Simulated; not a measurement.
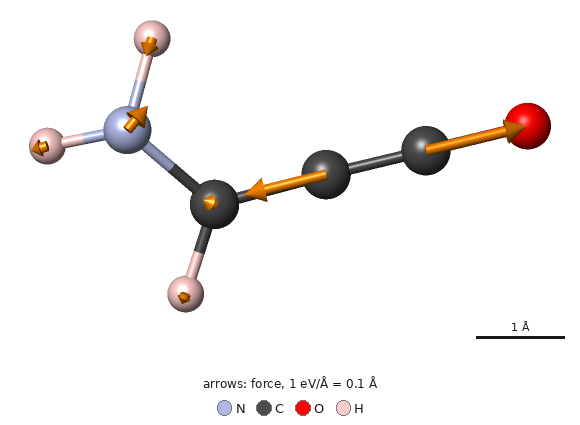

Starting geometry of C$_{3}$H$_{3}$NO (coarse preliminary run) with the computed forces as orange arrows. Style: ball-and-stick. Shown face on.

The start comes from a force field.

Method: RKS PBE-D4/def2-SVP. (force threshold 0.03 eV/Å; at most 200 steps)

Q: Is this structure relaxed? If not, where do the atoms go?

A: It isn't relaxed: the largest force vector, on a C atom, is 11.85 eV/Å. The final displacements have little in common with the starting forces (cosine between the two patterns 0.03). The atom that moves furthest after the best rigid fit is the O atom (0.49 Å). By element the largest moves are O 0.49 Å, C 0.46 Å, H 0.39 Å, N 0.25 Å. Among the contacts that change: C–C 1.171 → 1.300 Å, H–N 1.092 → 1.021 Å, C–C 1.319 → 1.361 Å, C–H 1.076 → 1.111 Å. Among the angles between lasting bonds that change: C–C–C 174.0° → 141.7°, C–N–H 110.6° → 119.4°, H–N–H 111.3° → 119.0°. Over 15 accepted moves (16 points after the start) the energy falls by 0.971 eV. The largest force component goes from 9.4 to 0.011 eV/Å. The line search rejected the trial step at point 2 of the run, counted from 0.

The run behind this (8 atoms in its input) took 23 s (wall time) on 2 threads of Arm Neoverse V1. Command: `dft run in.yaml --threads 2 --pin off --events-out ev --progress --plain --max-ram 4352MiB`. The host was shared, so the time is rough. The program was a development build.
